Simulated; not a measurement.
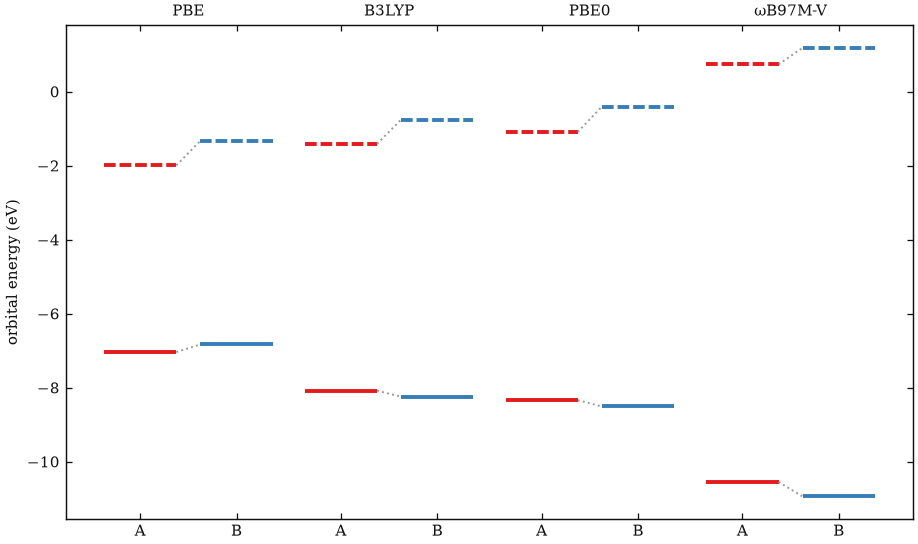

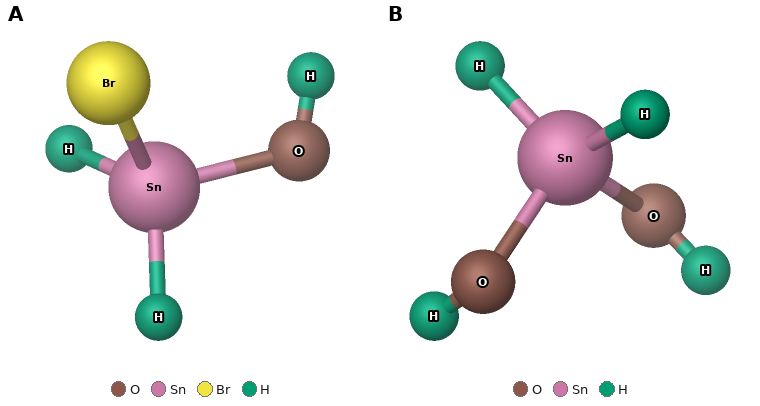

One change: A, SnH₃OBr (SMILES [OH][SnH2][Br]), becomes B, SnH₄O₂ (SMILES [OH][SnH2][OH]). Br on Sn is replaced by OH. HOMO (solid) and LUMO (dashed) computed in def2-TZVPP at PBE0-D4/def2-TZVP geometries, both minima by their frequencies, gas phase. Empty levels above zero depend strongly on the basis.

Question: What does the change do to HOMO and LUMO?

Answer: PBE: the HOMO rises by 0.21 eV, the LUMO rises by 0.67 eV, and the separation goes from 5.05 to 5.50 eV. B3LYP: the HOMO falls by 0.16 eV, the LUMO rises by 0.65 eV, and the separation goes from 6.67 to 7.49 eV. PBE0: the HOMO falls by 0.17 eV, the LUMO rises by 0.69 eV, and the separation goes from 7.25 to 8.10 eV. ωB97M-V: the HOMO falls by 0.39 eV, the LUMO rises by 0.45 eV, and the separation goes from 11.29 to 12.12 eV.

Question: Do the functionals agree on the effect?

Answer: Not on every direction; the HOMO shift lies between −0.39 and 0.21 eV and the LUMO shift between 0.45 and 0.69 eV, while the separations themselves differ by up to 6.6 eV between functionals.

Note: core potentials past krypton; spin-orbit coupling is left out, and with Sn it can shift these values.
